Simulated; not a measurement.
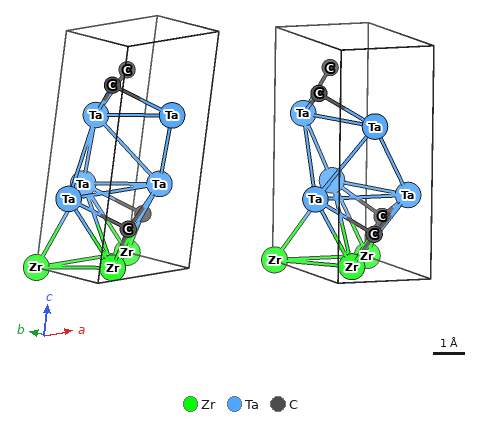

Two geometries of a crystal of ZrTa$_{2}$C$_{2}$ (a generated structure, set up in P1) (coarse preliminary run), drawn at one scale. One is the start of a relaxation, the other its converged end. The picture is a ball-and-stick view of the cell of the calculation, seen slightly off an axis.

Theory: DFT PBE, scalar-relativistic, plane waves, PAW. (plane-wave cutoff 420 eV; k-point mesh 6 × 4 × 4; occupations gaussian; smearing width 0.2 eV; no spin polarisation; cell and atoms relaxed; force threshold 0.025 eV/Å; at most 60 steps)

Question: Which geometry has the lower energy?

Answer: The left one is the relaxed one. The energy falls by 3.844 eV per cell of the calculation in 9 accepted moves (13 points after the start). The largest force component goes from 5.6 to 0.0014 eV/Å. Pressure: 7.59 GPa at the start and 0.01 GPa at the end. The line search rejected the trial steps at points 6, 9 of the run, counted from 0. At 2 points the geometry stayed and the basis and grid were re-selected for the new cell (energy shift of 26.0 meV per cell of the calculation at most each time). A Ta atom moves most relative to the cell: 0.73 Å roughly along [−2 1 0]. Largest moves by element: Ta 0.73 Å, C 0.49 Å, Zr 0.23 Å. The volume changes by −0.5 %, with a 3.213 → 3.195 Å (−0.5 %), b 5.517 → 5.537 Å (+0.4 %), c 7.717 → 7.899 Å (+2.3 %), α 92.0° → 96.9°, β 90.3° → 78.3°, γ 92.7° → 90.0°. Some distances before and after: Ta–Ta 4.436 → 3.053 Å, Ta–Ta 3.157 → 4.439 Å, Ta–Ta 4.331 → 3.053 Å, Ta–Ta 3.198 → 4.439 Å. New near contacts form, among them: Ta–Ta (4.33 → 3.05 Å), Ta–Ta (4.44 → 3.05 Å). Near contacts open, among them: Ta–Ta (3.16 → 4.44 Å), Ta–Ta (3.20 → 4.44 Å). Bond angles that change, for instance: Zr–C–Ta 104.9° → 89.9°, Zr–C–Ta 160.6° → 174.0°, Zr–C–Ta 102.9° → 89.9°. Within 0.06 Å the space group is P1 at the start and R-3m at the end; at a tighter tolerance it can be lower. The run took 8.7 min on 1 thread of Arm Neoverse V2, on a shared host, peak memory 0.64 GiB.
